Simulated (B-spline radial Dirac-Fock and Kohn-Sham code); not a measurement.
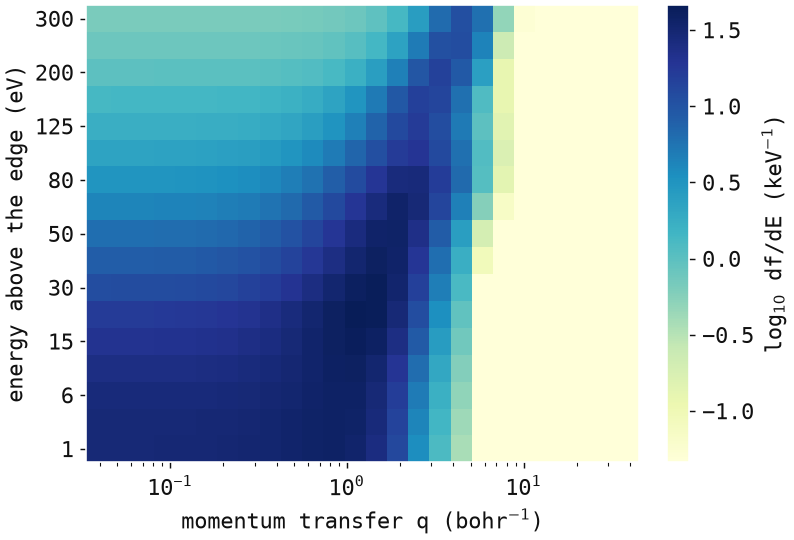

Fig. 1. The generalised oscillator strength of one subshell against momentum transfer and energy above the edge (a Bethe surface; one row an energy, not to scale). System: neutral copernicium, P3 (6p3/2) edge at 58.0 eV (a computed orbital energy). Method: first Born approximation, a Dirac–Hartree–Slater potential with a Latter tail, continuum alone (no white lines) (computed with a B-spline radial atomic code).

At 250 eV above the edge the optical limit (small q) is 0.789 keV⁻¹; the strength rises to 11.4 keV⁻¹ at q ≈ 4.4 bohr⁻¹ (the Bethe ridge) and has dropped to half near q ≈ 5.5 bohr⁻¹. At 15 eV above the edge the optical limit is 20.3 keV⁻¹.
